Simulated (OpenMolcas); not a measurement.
# C6H12 (cis-4-Methyl-2-pentene) at CCSD(T)/ANO-RCC-MB (DKH2)

What is the energy change on altering one bond length of C6H12 (cis-4-Methyl-2-pentene) at CCSD(T)/ANO-RCC-MB (DKH2)? 

The calculation is run with OpenMolcas 26.06.

## Step 1: The system as given

C6H12: 18 atoms, total charge 0, spin state singlet. As SMILES, `C/C=C\C(C)C`. The coordinates come from a GFN2-xTB relaxation. This is one conformer, not always the lowest.

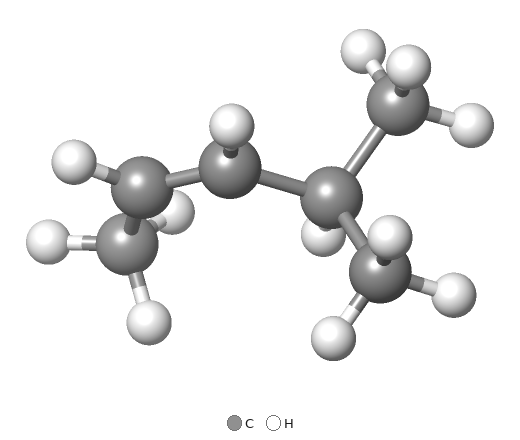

Viewed from a chosen angle; carbon grey, hydrogen white.

## Step 2: The energy at CCSD(T)/ANO-RCC-MB (DKH2)

The input, coord.xyz:

```xyz
18

C      1.203610    -1.906910    -0.986920
C      1.674580    -0.706480    -0.222310
C      0.899320     0.245500     0.273050
C     -0.595260     0.322170     0.164500
C     -0.984890     1.537850    -0.679980
C     -1.214770     0.422820     1.559370
H      0.785500    -1.610870    -1.948630
H      0.430250    -2.441820    -0.438270
H      2.027940    -2.589950    -1.170920
H      2.745140    -0.632440    -0.083410
H      1.351710     1.071700     0.806630
H     -0.976260    -0.577760    -0.325090
H     -2.066510     1.602740    -0.776960
H     -0.624570     2.453210    -0.215060
H     -0.551060     1.464600    -1.674760
H     -0.868660     1.322230     2.064420
H     -0.936150    -0.438470     2.162570
H     -2.299910     0.461890     1.491760
```

The input, job.input:

```
&GATEWAY
 Coord
 coord.xyz
 Basis
 ANO-RCC-MB
 Group
 NoSym

&SEWARD

&SCF
 PrOrbitals
 1 1

&RASSCF
 FileOrb
 $Project.ScfOrb
 Spin
 1
 Nactel
 0 0 0
 Inactive
 24
 Ras2
 0
 OutOrbitals
 Canonical
 OrbListing
 Nothing

&MOTRA
 JobIph
 Frozen
 6

&CCSDT
 CCT
 Triples
 2
 Iterations
 50
 Extrapolation
 5 4
```

Run with:

```
$ export MOLCAS_MEM=1860
$ pymolcas job.input > job.log
```

The log of the run:

```text
--- Start Module: gateway ---
[...]
--- Stop Module: gateway /rc=_RC_ALL_IS_WELL_ ---
[...]
      Basis functions           42
[...]
       Convergence after   9 Iterations
[...]
::    Total SCF energy                               -233.9870332040
[...]
      Total spin, S                                     0.0000000000
[...]
      Number of active orbitals                  0
[...]
      Spin quantum number                      0.0
[...]
      Active orbitals                            0
[...]
      Number of CSFs                             1
[...]
      Number of root(s) required                 1
[...]
      Convergence after  4 iterations
[...]
      Natural orbitals and occupation numbers for root  1
      ************************************************************************************************************************
      *                                                    Final results                                                     *
      ************************************************************************************************************************
[...]
::    RASSCF root number  1 Total energy:   -233.98703320
[...]
      Total electronic charge=   48.000000
      Total            charge=   -0.000000
[...]
      Dipole Moment (debye):
      Origin of the operator (angstrom)=    0.1284   -0.0111    0.0141
                   X= -1.5338E-01               Y= -1.0003E-01               Z= -1.0007E-01           Total=  2.0868E-01
      Quadrupole Moment (debye*angstrom):
[...]
--- Start Module: motra ---
[...]
      *** WARNING: Default frozen orbitals is overwritten by user input.
      *** Default values:   6
[...]
--- Stop Module: motra /rc=_RC_ALL_IS_WELL_ ---
--- Start Module: ccsdt ---
[...]
      Convergence after                    14  Iterations
      Total energy (diff) :    -234.38745813      -0.00000004
[...]
 METHOD                       : CCSD+T(CCSD)+<T3(1)WT1> = CCSD(T)
[...]
       CCSD     =      -234.3874581296968
[...]
--- Stop Module: ccsdt /rc=_RC_ALL_IS_WELL_ ---
[...]
```

Wall time 9.6 s (1 thread of Arm Neoverse V2, shared host); peak memory 0.39 GiB.

## Step 3: The distorted shape, same level

The input, coord.xyz:

```xyz
18

C      2.132865    -2.057883    -3.079201
C      2.603835    -0.857453    -2.314591
C      1.828575     0.094527    -1.819231
C      0.333995     0.171197    -1.927781
C     -0.055635     1.386877    -2.772261
C     -1.214770     0.422820     1.559370
H      1.714755    -1.761843    -4.040911
H      1.359505    -2.592793    -2.530551
H      2.957195    -2.740923    -3.263201
H      3.674395    -0.783413    -2.175691
H      2.280965     0.920727    -1.285651
H     -0.047005    -0.728733    -2.417371
H     -1.137255     1.451767    -2.869241
H      0.304685     2.302237    -2.307341
H      0.378195     1.313627    -3.767041
H     -0.868660     1.322230     2.064420
H     -0.936150    -0.438470     2.162570
H     -2.299910     0.461890     1.491760
```

The input, job.input:

```
* C6H12 CCSD(T)

&GATEWAY
 Coord=coord.xyz
 Basis=ANO-RCC-MB
 Group=NoSym

&SEWARD

&SCF
 PrOrbitals=1 1

&RASSCF
 FileOrb=$Project.ScfOrb
 Spin=1
 Nactel=0 0 0
 Inactive=24
 Ras2=0
 OutOrbitals=Canonical
 OrbListing=Nothing

&MOTRA
 JobIph
 Frozen=6

&CCSDT
 CCT
 Triples=2
 Iterations=50
 Extrapolation=5 4
```

Run with:

```
$ export MOLCAS_MEM=1860
$ pymolcas job.input > job.log
```

The log of the run:

```text
--- Start Module: gateway ---
[...]
--- Stop Module: gateway /rc=_RC_ALL_IS_WELL_ ---
[...]
      Basis functions           42
[...]
       Convergence after  13 Iterations
[...]
::    Total SCF energy                               -233.6619797233
[...]
      Total spin, S                                     0.0000000000
[...]
      Number of active orbitals                  0
[...]
      Spin quantum number                      0.0
[...]
      Active orbitals                            0
[...]
      Number of CSFs                             1
[...]
      Number of root(s) required                 1
[...]
      Convergence after  4 iterations
[...]
      Natural orbitals and occupation numbers for root  1
      ************************************************************************************************************************
      *                                                    Final results                                                     *
      ************************************************************************************************************************
[...]
::    RASSCF root number  1 Total energy:   -233.66197972
[...]
      Total electronic charge=   48.000000
      Total            charge=   -0.000000
[...]
      Dipole Moment (debye):
      Origin of the operator (angstrom)=    0.8917   -0.1351   -1.7044
                   X=  7.8833E-01               Y= -2.1279E-01               Z= -1.5789E+00           Total=  1.7775E+00
      Quadrupole Moment (debye*angstrom):
[...]
--- Start Module: motra ---
[...]
      *** WARNING: Default frozen orbitals is overwritten by user input.
      *** Default values:   6
[...]
--- Stop Module: motra /rc=_RC_ALL_IS_WELL_ ---
--- Start Module: ccsdt ---
[...]
      Convergence after                    20  Iterations
      Total energy (diff) :    -234.22305622      -0.00000002
[...]
 METHOD                       : CCSD+T(CCSD)+<T3(1)WT1> = CCSD(T)
[...]
       CCSD     =      -234.2230562201972
[...]
--- Stop Module: ccsdt /rc=_RC_ALL_IS_WELL_ ---
[...]
```

It took 9.9 s on 1 thread of Arm Neoverse V2, shared host; peak memory 0.39 GiB.

## Step 4: Outcome

At CCSD(T)/ANO-RCC-MB (DKH2), 6 core orbitals frozen:

| quantity | value |
| --- | --- |
| first shape: total energy | -234.39054 Eh |
| first shape: dipole moment (mean-field density) | 0.21 D |
| first shape: HOMO energy (Hartree–Fock orbitals) | -10.82 eV |
| first shape: LUMO energy (Hartree–Fock orbitals) | 5.24 eV |
| first shape: HOMO–LUMO gap (Hartree–Fock orbitals) | 16.05 eV |
| first shape: correlation energy (6 core orbitals frozen) | -403.5 mEh |
| first shape: (T) correction | -3.08 mEh |
| distorted shape: total energy | -234.24358 Eh |
| distorted shape: dipole moment (mean-field density) | 1.78 D |
| distorted shape: HOMO energy (Hartree–Fock orbitals) | -6.42 eV |
| distorted shape: LUMO energy (Hartree–Fock orbitals) | -1.68 eV |
| distorted shape: HOMO–LUMO gap (Hartree–Fock orbitals) | 4.73 eV |
| distorted shape: correlation energy (6 core orbitals frozen) | -581.6 mEh |
| distorted shape: (T) correction | -20.52 mEh |
| energy change with the C4–C6 bond stretched from 1.530 to 3.824 Å | 3.999 eV |

**Reading.** One bond (distorted shape) is far stretched, which a spin-restricted single reference describes badly; perturbation theory on it can break down and give far too much correlation. With the C4–C6 bond stretched from 1.530 to 3.824 Å the energy rises by 4.00 eV (92 kcal/mol). The first shape isn't relaxed at this level, so the change isn't measured from a minimum. A restricted reference can't describe the breaking bond well at this length. The minimal basis adds a large error of its own. Mulliken charges (first shape) of the mean-field density run from -0.50 on C1 to +0.17 on H7; they depend strongly on the basis. The triples (first shape) make up 0.8 % of the correlation energy. Mulliken charges (distorted shape) of the mean-field density run from -0.50 on C1 to +0.17 on H15; they depend strongly on the basis. The triples (distorted shape) make up 3.5 % of the correlation energy.
